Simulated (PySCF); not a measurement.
## Saddle-point search of C2H4NOSi (charge −1)

System: C2H4NOSi, charge −1.
Method: PBE0-D3(BJ)/def2-SVP saddle search from the GFN2-xTB point and Hessian, gas phase (PySCF 2.14.0).

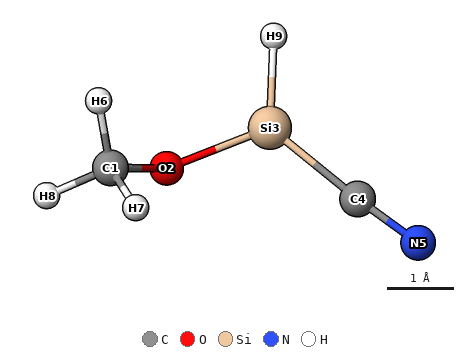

Figure 1. The structure as given in the input (ball-and-stick view, seen at a tilt; atoms are numbered from 1 in the order of the input). Bond lengths as drawn: C–H 1.10 Å, C–N 1.18 Å, C–O 1.37 Å, C–Si 1.77 Å, H–Si 1.43 Å and O–Si 1.69 Å.

**Input**
```
{"job": {"xc": "PBE0", "basis": "def2-SVP", "kind": "refine"}, "charge": -1, "multiplicity": 1}
C     -1.431875    -0.525961     0.101157
O     -0.491135    -0.182908    -0.835905
Si     0.821289     0.787163    -0.395295
C      2.334711     0.038243     0.136713
N      3.355763    -0.403000     0.517524
H     -1.922359     0.357228     0.541806
H     -0.998744    -1.108839     0.927108
H     -2.208253    -1.138950    -0.379075
H      0.540604     2.177025    -0.614032
```

The first line tells a small driver script what to run in PySCF; the rest is the geometry in Å.

Launched with:
```bash
OMP_NUM_THREADS=1 python <driver script> task.json out
```

**Log**
```
step      E/eV     max force
  0    -13536.17389   0.8960
  1    -13536.22632   0.3856
  2    -13536.23705   0.1953
  3    -13536.23718   0.0583
  4    -13536.23714   0.1499
  5    -13536.23793   0.0337
  6    -13536.23824   0.0707
  7    -13536.23818   0.0138
```

**Trajectory as extended XYZ (Å, eV, eV/Å), 8 frames, from step=0 to step=7**
```
9
Properties=species:S:1:pos:R:3:forces:R:3 step=0 energy=-13536.17389
C    -1.4319   -0.5260    0.1012   -0.1380  -0.1080   0.0440
O    -0.4911   -0.1829   -0.8359    0.0330  -0.3410  -0.7000
Si    0.8213    0.7872   -0.3953   -0.0260  -0.1650   0.2810
C     2.3347    0.0382    0.1367   -0.2420   0.2790  -0.1430
N     3.3558   -0.4030    0.5175    0.6650  -0.3630   0.2140
H    -1.9224    0.3572    0.5418   -0.1540   0.1820   0.2240
H    -0.9987   -1.1088    0.9271    0.0160  -0.1410   0.3200
H    -2.2083   -1.1390   -0.3791   -0.2980  -0.2120  -0.0830
H     0.5406    2.1770   -0.6140    0.1450   0.8700  -0.1580
9
Properties=species:S:1:pos:R:3:forces:R:3 step=1 energy=-13536.22632
C    -1.4374   -0.5427    0.1059   -0.0250  -0.0230   0.0170
O    -0.5090   -0.1769   -0.8494    0.0040  -0.1490  -0.3210
Si    0.8164    0.8063   -0.4245   -0.1110   0.0220   0.1620
C     2.3205    0.0578    0.1524    0.0240   0.0210  -0.0710
N     3.3319   -0.4114    0.5375    0.2460  -0.1410   0.1100
H    -1.9214    0.3307    0.5843   -0.0480   0.0710   0.1030
H    -0.9895   -1.1454    0.9165   -0.0060  -0.0640   0.1400
H    -2.2284   -1.1482   -0.3715   -0.1380  -0.1060  -0.0420
H     0.6170    2.2298   -0.6512    0.0540   0.3690  -0.0980
9
Properties=species:S:1:pos:R:3:forces:R:3 step=2 energy=-13536.23705
C    -1.4351   -0.5511    0.1062   -0.0030   0.0010  -0.0070
O    -0.5119   -0.1823   -0.8636   -0.0160   0.0100   0.0050
Si    0.8142    0.8254   -0.4504   -0.0110   0.0060  -0.0490
C     2.3108    0.0621    0.1556    0.1600  -0.0940   0.0610
N     3.3111   -0.4359    0.5434   -0.1100   0.0590  -0.0260
H    -1.9272    0.3224    0.5837   -0.0030   0.0040   0.0120
H    -0.9811   -1.1403    0.9286    0.0100  -0.0050   0.0040
H    -2.2267   -1.1748   -0.3583    0.0020   0.0020  -0.0060
H     0.6459    2.2745   -0.6451   -0.0280   0.0180   0.0060
9
Properties=species:S:1:pos:R:3:forces:R:3 step=3 energy=-13536.23718
C    -1.4310   -0.5512    0.1077    0.0050   0.0170   0.0030
O    -0.5239   -0.1609   -0.8697   -0.0060  -0.0170   0.0240
Si    0.8141    0.8331   -0.4575   -0.0040  -0.0300  -0.0260
C     2.3037    0.0532    0.1552   -0.0270   0.0380   0.0350
N     3.2951   -0.4433    0.5632    0.0070  -0.0150  -0.0200
H    -1.9276    0.3112    0.6031    0.0180  -0.0130  -0.0070
H    -0.9605   -1.1459    0.9176   -0.0020   0.0080  -0.0200
H    -2.2215   -1.1779   -0.3553    0.0060   0.0070   0.0000
H     0.6516    2.2818   -0.6643    0.0050   0.0040   0.0110
9
Properties=species:S:1:pos:R:3:forces:R:3 step=4 energy=-13536.23714
C    -1.4224   -0.5573    0.1103   -0.0880  -0.0420   0.0930
O    -0.5242   -0.1692   -0.8733    0.0050   0.0330  -0.0140
Si    0.8046    0.8372   -0.4700    0.0800  -0.0190   0.0530
C     2.2884    0.0739    0.1814    0.0210  -0.0200  -0.0480
N     3.2746   -0.4281    0.5970   -0.0620   0.0390   0.0060
H    -1.8550    0.3044    0.6714    0.0730  -0.1020  -0.0820
H    -0.9578   -1.2233    0.8712   -0.0730   0.0600  -0.0700
H    -2.2598   -1.1157   -0.3635    0.0500   0.0310   0.0680
H     0.6516    2.2780   -0.7246   -0.0070   0.0210  -0.0060
9
Properties=species:S:1:pos:R:3:forces:R:3 step=5 energy=-13536.23793
C    -1.4294   -0.5542    0.1085    0.0170   0.0110  -0.0270
O    -0.5208   -0.1709   -0.8698   -0.0040  -0.0030   0.0050
Si    0.8113    0.8315   -0.4612    0.0010  -0.0160  -0.0150
C     2.3009    0.0633    0.1636   -0.0100   0.0120   0.0160
N     3.2921   -0.4319    0.5738    0.0090  -0.0070  -0.0030
H    -1.8942    0.3113    0.6250   -0.0090   0.0200   0.0170
H    -0.9680   -1.1774    0.9003    0.0130  -0.0170   0.0140
H    -2.2408   -1.1495   -0.3579   -0.0130  -0.0080  -0.0100
H     0.6488    2.2777   -0.6823   -0.0050   0.0090   0.0030
9
Properties=species:S:1:pos:R:3:forces:R:3 step=6 energy=-13536.23824
C    -1.4261   -0.5576    0.1092   -0.0330  -0.0070   0.0430
O    -0.5218   -0.1750   -0.8726    0.0010   0.0020   0.0080
Si    0.8091    0.8311   -0.4691    0.0040   0.0020  -0.0070
C     2.2963    0.0733    0.1746    0.0050  -0.0070   0.0070
N     3.2849   -0.4188    0.5954   -0.0130   0.0090  -0.0060
H    -1.8526    0.3088    0.6625    0.0260  -0.0580  -0.0310
H    -0.9704   -1.2220    0.8745   -0.0300   0.0330  -0.0410
H    -2.2658   -1.1138   -0.3612    0.0400   0.0290   0.0260
H     0.6465    2.2741   -0.7132    0.0000  -0.0030   0.0030
9
Properties=species:S:1:pos:R:3:forces:R:3 step=7 energy=-13536.23818
C    -1.4282   -0.5555    0.1088    0.0070   0.0020  -0.0090
O    -0.5208   -0.1728   -0.8704    0.0000  -0.0010  -0.0020
Si    0.8102    0.8313   -0.4631   -0.0040  -0.0010   0.0000
C     2.2992    0.0676    0.1685   -0.0020   0.0030   0.0010
N     3.2897   -0.4267    0.5815    0.0030  -0.0020   0.0020
H    -1.8774    0.3100    0.6398   -0.0030   0.0100   0.0090
H    -0.9698   -1.1953    0.8898    0.0060  -0.0090   0.0060
H    -2.2505   -1.1346   -0.3595   -0.0080  -0.0040  -0.0060
H     0.6476    2.2761   -0.6955    0.0000   0.0020  -0.0010
```

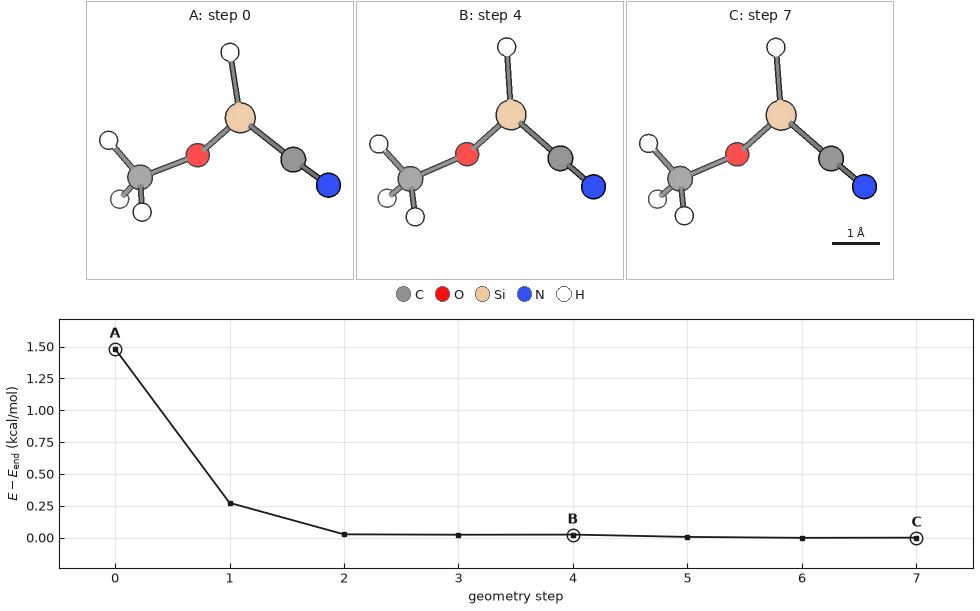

Figure 2. Frames of the saddle-point search (ball-and-stick view, seen at a tilt) above the curves, on which the letters mark them (steps are counted from 0).

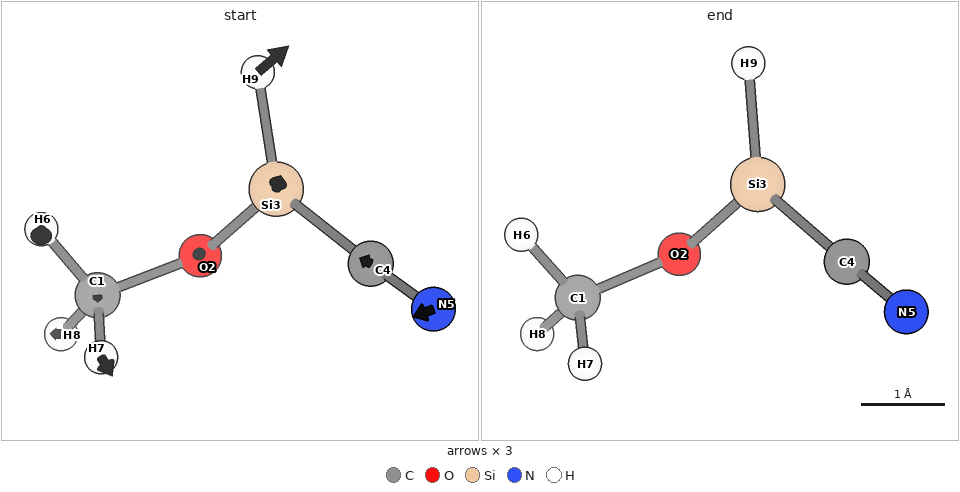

Figure 3. Before (left) and after (right) the saddle-point search, at one scale (ball-and-stick view, seen at a tilt). The black arrows give the displacements, magnified 3 times. H9 moves most after the best rigid fit: 0.17 Å. By element the largest moves are H 0.17 Å, N 0.09 Å, Si 0.08 Å, C 0.06 Å, O 0.05 Å. Distances before and after: Si3–H9 1.435 → 1.472 Å, O2–Si3 1.690 → 1.716 Å, Si3–C4 1.770 → 1.789 Å, C1–O2 1.371 → 1.389 Å. Among the angles that change: O2–Si3–H9 111.4° → 116.8°, C4–Si3–H9 128.5° → 124.5°, Si3–C4–N5 176.9° → 179.4°. Over 7 geometry steps the energy falls by 1.48 kcal/mol. Largest force component: 0.87 eV/Å at the start, 0.01 eV/Å at the end. (Atoms are counted from 1 in the order of the input.)

**Summary**

- outcome: converged
- total energy: −497.447582 hartree
- hardware: 1 CPU thread, shared host
- wall time: 34 s
- peak memory: 0.48 GiB

Hardware: one thread of Arm Neoverse V1. The machine was shared with other jobs.
